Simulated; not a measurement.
# Dielectric response of AlAs (110) films, part 3 of 5

Wanted: ε of zincblende AlAs (110) by finite fields on slabs, and the band edges against the vacuum where run.

Plane-wave DFT, PBE, built-in PAW (set soft_1); PAW set soft_1 (the session's first sound run).

So far, gap on the k-mesh (eV): step 2 (relaxation, 10 atoms, units 5) 0.727; step 4 (applied field, field 0.1 V/Å) 0.724; step 5 (applied field, field -0.1 V/Å) 0.724; step 7 (field 0.05 V/Å, other threshold, other force threshold) 0.726; step 8 (field -0.05 V/Å, other threshold, other force threshold) 0.726.

**10. Relaxation, 16 atoms, units 8**

This step: plane-wave DFT, PBE, built-in PAW (set soft_1); PAW set soft_1.

System of this step: AlAs (110), 8 units. The cell holds 16 atoms: 8 Al and 8 As. Its edges and angles: a = 4.002 Å, b = 5.660 Å, c = 32.008 Å, α = 90.0°, β = 90.0°, γ = 90.0°. It derives from AlAs (zincblende AlAs). Vacuum lies along c.

The next thickness, treated alike, so that differences show the interior and the faces cancel.

input.yaml reads:

```yaml
crystal:
  lattice:
    - [4.00222438, 0.0, 0.0]
    - [0.0, 5.66, 0.0]
    - [0.0, 0.0, 32.0077853353]
  atoms:
    - { symbol: Al, position: [0.5, 0.5, 0.2811815908] }
    - { symbol: As, position: [0.0, 0.75, 0.2811815908] }
    - { symbol: Al, position: [0.0, 0.0, 0.3437011363] }
    - { symbol: As, position: [0.5, 0.25, 0.3437011363] }
    - { symbol: Al, position: [0.5, 0.5, 0.4062206818] }
    - { symbol: As, position: [0.0, 0.75, 0.4062206818] }
    - { symbol: Al, position: [0.0, 0.0, 0.4687402273] }
    - { symbol: As, position: [0.5, 0.25, 0.4687402273] }
    - { symbol: Al, position: [0.5, 0.5, 0.5312597727] }
    - { symbol: As, position: [0.0, 0.75, 0.5312597727] }
    - { symbol: Al, position: [0.0, 0.0, 0.5937793182] }
    - { symbol: As, position: [0.5, 0.25, 0.5937793182] }
    - { symbol: Al, position: [0.5, 0.5, 0.6562988637] }
    - { symbol: As, position: [0.0, 0.75, 0.6562988637] }
    - { symbol: Al, position: [0.0, 0.0, 0.7188184092] }
    - { symbol: As, position: [0.5, 0.25, 0.7188184092] }
kpoints:
  mp_grid: { grid: [8, 6, 1] }
hamiltonian:
  xc: pbe
  pseudopotentials: { kind: paw, paw: { folder: soft_1 } }
scf:
  occupations: { method: fixed }
  convergence: { dr2_threshold: 1.0e-09 }
efield:
  axis: 3
  dipole_correction: true
  ramp_position: 0.97
  ramp_width: 0.06
relax:
  f_tol: 0.003
  max_steps: 100
output:
  write_potential: true
  write_density: true
  volumetric_format: npy
```

Launch:

```sh
$ dft run input.yaml --threads 4 --pin off --max-ram 8192MiB --backend cpu --events-out ev --progress --plain --runs-dir out
```

Numbers of over 12 decimals in the logs are rounded to 6 here.

The log of the run:

```text
[...]
Crystal: 16 atoms, lattice volume = 725.059 Å³
Basis set: ecut = 420 eV, 14253 PW (Γ), exchange–correlation on 54×80×432 points (8 copies of the dense FFT grid, shifted against one another)
Bands: 88, of which v1, the nominal top of the filled ones, is band 72 counted from 1 (71 counted from 0)
Symmetry: 2 space group operations
[...]
- { symbol: Al, position: [0.5, 0.485726, 0.532702] }
    - { symbol: As, position: [0.0, 0.738691, 0.531122] }
    - { symbol: Al, position: [0.0, -0.013832, 0.594567] }
    - { symbol: As, position: [0.5, 0.241504, 0.596832] }
    - { symbol: Al, position: [0.5, 0.480316, 0.662727] }
    - { symbol: As, position: [0.0, 0.734980, 0.658352] }
    - { symbol: Al, position: [0.0, 0.062983, 0.707696] }
    - { symbol: As, position: [0.5, 0.269632, 0.730786] }
[key lines of the parts left out:]
SCF converged after 6 iterations
Free energy (F): -43154.935736 eV
Fermi energy:    0.496006 eV
Dipole field:    D = 0.000004 V/Å  (p = 0.000016 e·Å, saw-weighted, corrected)
Work function:   Φ+ = 5.2188 eV   Φ− = 5.2190 eV
```

Wall time 1.9 min (4 threads of AMD EPYC 9R14 (Zen 4), shared host); peak memory 2 GiB.

Relaxation path:

```
step  energy less that of the first step (eV)  largest force component (eV/Å)
   1                                   0.0000                          1.3729
   2                                  -0.9619                          0.8112
   3                                  -1.3871                          0.2659
   4                                  -1.4680                          0.0856
   5                                  -1.4704                          0.0901
   6                                  -1.4728                          0.0058
   7                                  -1.4729                          0.0009
```

Forces are held to the 2 operations that the run works with; a distortion that breaks them can't arise in this run.

The atoms that moved most (Å):

```
atom     dx      dy      dz  length
 Al1  0.000   0.356   0.356   0.504
Al15  0.000   0.356  -0.356   0.504
 As2  0.000   0.111  -0.383   0.399
As16  0.000   0.111   0.383   0.399
Al13  0.000  -0.111   0.206   0.234
 Al3  0.000  -0.111  -0.206   0.234
As12  0.000  -0.048   0.098   0.109
 As6  0.000  -0.048  -0.098   0.109
```

Final coordinates:

```cif
data_structure
_symmetry_space_group_name_H-M 'P 1'
_symmetry_Int_Tables_number 1
_cell_length_a 4.0022
_cell_length_b 5.6600
_cell_length_c 32.0078
_cell_angle_alpha 90.000
_cell_angle_beta 90.000
_cell_angle_gamma 90.000
_cell_volume 725.06
loop_
_atom_site_label
_atom_site_type_symbol
_atom_site_fract_x
_atom_site_fract_y
_atom_site_fract_z
_atom_site_occupancy
Al1 Al 0.50000 0.56298 0.29230 1
As2 As 0.00000 0.76963 0.26921 1
Al3 Al 0.00000 0.98032 0.33727 1
As4 As 0.50000 0.23498 0.34165 1
Al5 Al 0.50000 0.48617 0.40543 1
As6 As 0.00000 0.74150 0.40317 1
Al7 Al 0.00000 0.98573 0.46730 1
As8 As 0.50000 0.23869 0.46888 1
Al9 Al 0.50000 0.48573 0.53270 1
As10 As 0.00000 0.73869 0.53112 1
Al11 Al 0.00000 0.98617 0.59457 1
As12 As 0.50000 0.24150 0.59683 1
Al13 Al 0.50000 0.48032 0.66273 1
As14 As 0.00000 0.73498 0.65835 1
Al15 Al 0.00000 0.06298 0.70770 1
As16 As 0.50000 0.26963 0.73079 1
```

The relaxation took 7 steps and lowered the energy by 1.5 eV; the largest force on the free atoms ends at 8.9e-4 eV/Å.

The gap is 0.93 eV, with the valence edge 5.22 eV and the conduction edge 4.29 eV under the upper vacuum level.

**11. The relaxed film, single point, 16 atoms, units 8**

The next thickness, treated alike, so that differences show the interior and the faces cancel.

input.yaml reads:

```yaml
crystal:
  lattice:
    - [4.00222438, 0.0, 0.0]
    - [0.0, 5.66, 0.0]
    - [0.0, 0.0, 32.0077853353]
  atoms:
    - { symbol: Al, position: [0.5, 0.5629831613, 0.2923040961] }
    - { symbol: As, position: [0.0, 0.7696317586, 0.2692140451] }
    - { symbol: Al, position: [0.0, -0.0196842996, 0.3372726974] }
    - { symbol: As, position: [0.5, 0.2349798357, 0.3416483987] }
    - { symbol: Al, position: [0.5, 0.486168295, 0.4054327403] }
    - { symbol: As, position: [0.0, 0.7415044789, 0.403167624] }
    - { symbol: Al, position: [0.0, -0.0142742205, 0.4672978411] }
    - { symbol: As, position: [0.5, 0.2386912614, 0.468878462] }
    - { symbol: Al, position: [0.5, 0.4857257626, 0.5327021544] }
    - { symbol: As, position: [0.0, 0.7386912456, 0.5311215452] }
    - { symbol: Al, position: [0.0, -0.0138317576, 0.594567257] }
    - { symbol: As, position: [0.5, 0.2415044289, 0.596832382] }
    - { symbol: Al, position: [0.5, 0.4803156119, 0.6627272964] }
    - { symbol: As, position: [0.0, 0.734979748, 0.6583516071] }
    - { symbol: Al, position: [0.0, 0.0629830491, 0.7076959012] }
    - { symbol: As, position: [0.5, 0.2696316408, 0.7307859521] }
kpoints:
  mp_grid: { grid: [8, 6, 1] }
hamiltonian:
  xc: pbe
  pseudopotentials: { kind: paw, paw: { folder: soft_1 } }
scf:
  occupations: { method: fixed }
  convergence: { dr2_threshold: 1.0e-09 }
efield:
  axis: 3
  dipole_correction: true
  ramp_position: 0.97
  ramp_width: 0.06
output:
  eigenvalues: true
  write_potential: true
  write_density: true
  volumetric_format: npy
  elf: true
```

The log of the run:

```text
[...]
Crystal: 16 atoms, lattice volume = 725.059 Å³
Basis set: ecut = 420 eV, 14253 PW (Γ)
Bands: 88, of which v1, the nominal top of the filled ones, is band 72 counted from 1 (71 counted from 0)
Symmetry: 2 space group operations
k-points: 20 of 48 (time reversal used)
[...]
k-point 1: bands = [... 68 lower, 0.0890, 0.1849, 0.2405, 0.2800, 2.1310, 2.4452, 2.7402, 2.8503, ... 12 higher]
  k-point 2: bands = [... 68 lower, -0.1314, -0.1233, -0.0748, 0.0397, 2.4116, 2.5929, 2.8863, 2.9157, ... 12 higher]
  k-point 19: bands = [... 68 lower, -0.4844, -0.4844, -0.1266, -0.1266, 2.2479, 2.2479, 3.2574, 3.2574, ... 12 higher]
[key lines of the parts left out:]
SCF converged after 13 iterations
Free energy (F): -43154.935872 eV
Fermi energy:    0.496037 eV
Dipole field:    D = -0.000001 V/Å  (p = -0.000002 e·Å, saw-weighted, corrected)
Work function:   Φ+ = 5.2189 eV   Φ− = 5.2189 eV
```

Run time: 28 s. Hardware: 4 threads; peak memory 2.4 GiB; 1.8 min of CPU time.

The gap is 0.93 eV, with the valence edge 5.22 eV and the conduction edge 4.29 eV under the upper vacuum level.

**12. Single point, 16 atoms, units 8, field 0.1 V/Å**

input.yaml, as its differences from that of step 11:

```diff
@@ -29,3 +29,3 @@
   occupations: { method: fixed }
-  convergence: { dr2_threshold: 1.0e-09 }
+  convergence: { dr2_threshold: 1.0e-10 }
 efield:
@@ -33,6 +33,6 @@
   dipole_correction: true
-  ramp_position: 0.97
-  ramp_width: 0.06
+  ramp_position: 0.9651
+  ramp_width: 0.0698
+  amplitude: 0.1
 output:
-  eigenvalues: true
   write_potential: true
@@ -40,2 +40 @@
   volumetric_format: npy
-  elf: true
```

The log of the run:

```text
[...]
Crystal: 16 atoms, lattice volume = 725.059 Å³
Basis set: ecut = 420 eV, 14253 PW (Γ)
Bands: 88, of which v1, the nominal top of the filled ones, is band 72 counted from 1 (71 counted from 0)
Symmetry: 2 space group operations
k-points: 20 of 48 (time reversal used)
[...]
k-point 0: bands = [... 68 lower, 0.1707, 0.2677, 0.3938, 0.5068, 2.0020, 2.2592, 2.4256, 2.6066, ... 12 higher]
  k-point 1: bands = [... 68 lower, 0.0866, 0.1909, 0.2256, 0.3013, 2.1245, 2.4464, 2.7198, 2.8687, ... 12 higher]
  k-point 2: bands = [... 68 lower, -0.1570, -0.0898, -0.0781, 0.0558, 2.3994, 2.6011, 2.8532, 2.9400, ... 12 higher]
  k-point 19: bands = [... 68 lower, -0.5145, -0.4504, -0.1812, -0.0714, 2.1962, 2.2970, 3.2522, 3.2596, ... 12 higher]
[key lines of the parts left out:]
SCF converged after 14 iterations
Free energy (F): -43154.945542 eV
Fermi energy:    0.506779 eV
Dipole field:    D = 0.048269 V/Å  (p = 0.193410 e·Å, saw-weighted, corrected)
```

Elapsed: 28 s, on 4 threads; peak memory 2.4 GiB; 1.8 min of CPU time.

The dipole is 0.193 e·Å, and the gap on the mesh 0.869 eV.

**13. Single point, 16 atoms, units 8, field -0.1 V/Å**

input.yaml, as its differences from that of step 12:

```diff
@@ -35,3 +35,3 @@
   ramp_width: 0.0698
-  amplitude: 0.1
+  amplitude: -0.1
 output:
```

The log of the run:

```text
[...]
Crystal: 16 atoms, lattice volume = 725.059 Å³
Basis set: ecut = 420 eV, 14253 PW (Γ)
Bands: 88, of which v1, the nominal top of the filled ones, is band 72 counted from 1 (71 counted from 0)
Symmetry: 2 space group operations
k-points: 20 of 48 (time reversal used)
[...]
k-point 0: bands = [... 68 lower, 0.1707, 0.2677, 0.3938, 0.5068, 2.0020, 2.2592, 2.4256, 2.6066, ... 12 higher]
  k-point 1: bands = [... 68 lower, 0.0866, 0.1909, 0.2256, 0.3013, 2.1245, 2.4463, 2.7198, 2.8686, ... 12 higher]
  k-point 2: bands = [... 68 lower, -0.1570, -0.0898, -0.0781, 0.0558, 2.3994, 2.6011, 2.8532, 2.9400, ... 12 higher]
  k-point 19: bands = [... 68 lower, -0.5145, -0.4504, -0.1812, -0.0714, 2.1962, 2.2970, 3.2522, 3.2596, ... 12 higher]
[key lines of the parts left out:]
SCF converged after 15 iterations
Free energy (F): -43154.945542 eV
Fermi energy:    0.506779 eV
Dipole field:    D = -0.048268 V/Å  (p = -0.193408 e·Å, saw-weighted, corrected)
```

The job ended after 29 s (4 threads; peak memory 2.4 GiB).

The dipole is -0.193 e·Å, and the gap on the mesh 0.869 eV.

**14. Response with the atoms held, 16 atoms, units 8**

This step: plane-wave DFT, PBE, built-in PAW (set soft_1); response to a field along the normal, atoms held; PAW set soft_1.

Local field over the applied field, running mean. From the potentials at -0.1 and 0.1 V/Å; running mean over 2.001 Å, taken twice. The local field over applied field by z:

```
z (Å)  local field over applied field
  5.0                           0.986
  7.5                           0.554
 10.0                          0.0822
 12.5                          0.0971
 15.0                           0.103
 17.5                           0.102
 20.0                          0.0984
 22.5                          0.0977
 25.0                           0.706
 27.5                           0.995
```

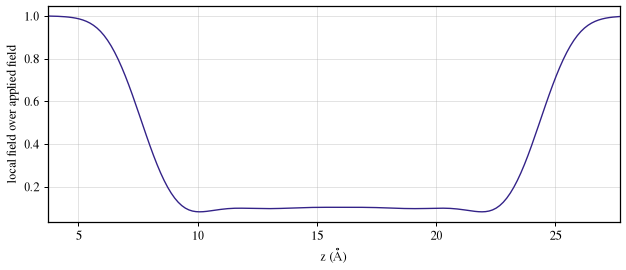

Local field over applied field against z.

The induced dipole is that of a conductor 15.45 Å thick.

**15. Relaxation, 24 atoms, units 12**

This step: plane-wave DFT, PBE, built-in PAW (set soft_1); PAW set soft_1.

System of this step: AlAs (110), 12 units. The cell holds 24 atoms: 12 Al and 12 As. Cell: a = 4.002 Å, b = 5.660 Å, c = 40.012 Å, α = 90.0°, β = 90.0°, γ = 90.0°. It derives from AlAs (zincblende AlAs). Vacuum lies along c.

The next thickness, treated alike, so that differences show the interior and the faces cancel.

input.yaml reads:

```yaml
crystal:
  lattice:
    - [4.00222438, 0.0, 0.0]
    - [0.0, 5.66, 0.0]
    - [0.0, 0.0, 40.0122340983]
  atoms:
    - { symbol: Al, position: [0.5, 0.5, 0.2249312042] }
    - { symbol: As, position: [0.0, 0.75, 0.2249312042] }
    - { symbol: Al, position: [0.0, 0.0, 0.2749437126] }
    - { symbol: As, position: [0.5, 0.25, 0.2749437126] }
    - { symbol: Al, position: [0.5, 0.5, 0.3249562209] }
    - { symbol: As, position: [0.0, 0.75, 0.3249562209] }
    - { symbol: Al, position: [0.0, 0.0, 0.3749687292] }
    - { symbol: As, position: [0.5, 0.25, 0.3749687292] }
    - { symbol: Al, position: [0.5, 0.5, 0.4249812375] }
    - { symbol: As, position: [0.0, 0.75, 0.4249812375] }
    - { symbol: Al, position: [0.0, 0.0, 0.4749937458] }
    - { symbol: As, position: [0.5, 0.25, 0.4749937458] }
    - { symbol: Al, position: [0.5, 0.5, 0.5250062542] }
    - { symbol: As, position: [0.0, 0.75, 0.5250062542] }
    - { symbol: Al, position: [0.0, 0.0, 0.5750187625] }
    - { symbol: As, position: [0.5, 0.25, 0.5750187625] }
    - { symbol: Al, position: [0.5, 0.5, 0.6250312708] }
    - { symbol: As, position: [0.0, 0.75, 0.6250312708] }
    - { symbol: Al, position: [0.0, 0.0, 0.6750437791] }
    - { symbol: As, position: [0.5, 0.25, 0.6750437791] }
    - { symbol: Al, position: [0.5, 0.5, 0.7250562874] }
    - { symbol: As, position: [0.0, 0.75, 0.7250562874] }
    - { symbol: Al, position: [0.0, 0.0, 0.7750687958] }
    - { symbol: As, position: [0.5, 0.25, 0.7750687958] }
kpoints:
  mp_grid: { grid: [8, 6, 1] }
hamiltonian:
  xc: pbe
  pseudopotentials: { kind: paw, paw: { folder: soft_1 } }
scf:
  occupations: { method: fixed }
  convergence: { dr2_threshold: 1.0e-09 }
efield:
  axis: 3
  dipole_correction: true
  ramp_position: 0.97
  ramp_width: 0.06
relax:
  f_tol: 0.003
  max_steps: 100
output:
  write_potential: true
  write_density: true
  volumetric_format: npy
```

The log of the run:

```text
[...]
Crystal: 24 atoms, lattice volume = 906.381 Å³
Basis set: ecut = 420 eV, 17815 PW (Γ), exchange–correlation on 54×80×540 points (8 copies of the dense FFT grid, shifted against one another)
Bands: 132, of which v1, the nominal top of the filled ones, is band 108 counted from 1 (107 counted from 0)
Symmetry: 2 space group operations
[...]
- { symbol: Al, position: [0.5, 0.489456, 0.627931] }
    - { symbol: As, position: [0.0, 0.742487, 0.627041] }
    - { symbol: Al, position: [0.0, -0.00972525, 0.677721] }
    - { symbol: As, position: [0.5, 0.245654, 0.679330] }
    - { symbol: Al, position: [0.5, 0.484306, 0.732074] }
    - { symbol: As, position: [0.0, 0.739000, 0.728709] }
    - { symbol: Al, position: [0.0, 0.067024, 0.768151] }
    - { symbol: As, position: [0.5, 0.273904, 0.786546] }
[key lines of the parts left out:]
SCF converged after 7 iterations
Free energy (F): -64733.406653 eV
Fermi energy:    1.637373 eV
Dipole field:    D = -0.000001 V/Å  (p = -0.000007 e·Å, saw-weighted, corrected)
Work function:   Φ+ = 5.2140 eV   Φ− = 5.2139 eV
```

It took 4.1 min on 4 threads; peak memory 3.2 GiB; 16 min of CPU time.

Step by step:

```
step  energy less that of the first step (eV)  largest force component (eV/Å)
   1                                   0.0000                          1.3780
   2                                  -0.9586                          0.8174
   3                                  -1.3925                          0.2769
   4                                  -1.4997                          0.0931
   5                                  -1.5017                          0.0921
   6                                  -1.5041                          0.0092
   7                                  -1.5041                          0.0010
```

The run keeps the 2 symmetry operations that it works with, so distortions that break them were not tested.

The atoms that moved most (Å):

```
atom     dx      dy      dz  length
As24  0.000   0.135   0.459   0.479
 As2  0.000   0.135  -0.459   0.479
Al23  0.000   0.379  -0.277   0.470
 Al1  0.000   0.379   0.277   0.470
Al21  0.000  -0.089   0.281   0.295
 Al3  0.000  -0.089  -0.281   0.295
 As6  0.000  -0.025  -0.172   0.173
As20  0.000  -0.025   0.172   0.173
```

Running mean over 2.001 Å of the planar mean; the ramp of the sawtooth is left out. The electron's electrostatic potential energy less the highest filled level by z:

```
z (Å)  electron's electrostatic potential energy less the highest filled level (eV)
  5.0                                                                          5.21
  7.5                                                                          3.22
 10.0                                                                         -1.55
 12.5                                                                        -0.931
 15.0                                                                         -1.05
 17.5                                                                         -1.01
 20.0                                                                         -1.02
 22.5                                                                         -1.01
 25.0                                                                         -1.05
 27.5                                                                        -0.934
 30.0                                                                         -1.55
 32.5                                                                          3.19
 35.0                                                                          5.21
```

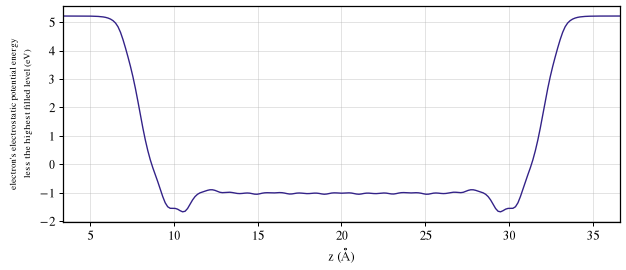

Electron's electrostatic potential energy less the highest filled level, plotted against z.

The relaxation took 7 steps and lowered the energy by 1.5 eV; the largest force on the free atoms ends at 0.0010 eV/Å.

The gap is 0.93 eV, with the valence edge 5.21 eV and the conduction edge 4.29 eV under the upper vacuum level.

**16. Comparing the runs**

Times are for 4 threads of AMD EPYC 9R14 (Zen 4), shared host. The series side by side:

```
no.  units  gap by band count (eV)  ionisation energy, upper face (eV)  electron affinity, upper face (eV)     time  memory (GiB)
  1      5                  0.7267                               5.225                               4.498     58 s           1.4
  2      8                  0.9338                               5.219                               4.285  1.9 min           2.0
  3     12                  0.9252                               5.214                               4.289  4.1 min           3.2
```

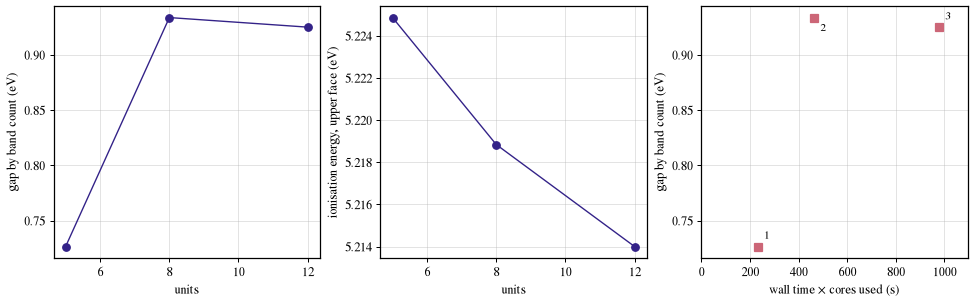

The series as plots; the last panel sets the first result against cost, with the runs numbered as in the table.

The valence density, planar mean (5) oscillates, so the rows of the table below give means over windows of 2.17 Å about each position, cut where the curve ends. Its maxima inside the range that stand out by 2 % of the span (Å: e/Å³): 8.7: 0.886, 11.0: 0.911, 13.0: 0.904, 15.0: 0.911, 17.3: 0.886. Its minima: 9.7: 0.158, 12.0: 0.165, 14.0: 0.165, 16.3: 0.158.

The runs together. The valence density, planar mean by z; means over each step:

```
z (Å)  5 (e/Å³)  8 (e/Å³)  12 (e/Å³)
 3.25    9.6e-7    1.2e-6     1.5e-6
 5.42    4.0e-4    4.8e-4     6.0e-4
 7.59     0.163     0.189      0.216
 9.77     0.339     0.329      0.332
11.93     0.420     0.439      0.433
14.11     0.419     0.392      0.391
16.27     0.340     0.412      0.399
18.45     0.149     0.380      0.382
20.62    3.6e-4     0.390      0.380
22.79         0     0.359      0.378
24.95         0    0.0430      0.395
```

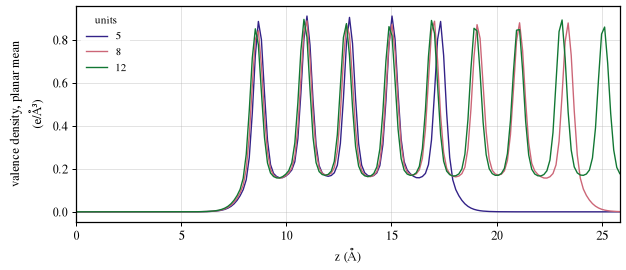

Valence density, planar mean, plotted against z.

(Continued in part 4 of 5.)

[Logs are printed without paths, hosts, clocks, repeated set-up lines and the standing remarks that a program may print on its own settings, such as how far it seeks lower states.]

[Hosts, paths, dates, database ids (printed as entryN), source tags and the programs' standing remarks are cut or masked in the printed files.]

[Maps of the electrostatic potential energy from the program leave out the sawtooth potential of an applied field or a dipole correction, so their vacuum need not be flat; planar profiles and work functions include it.]
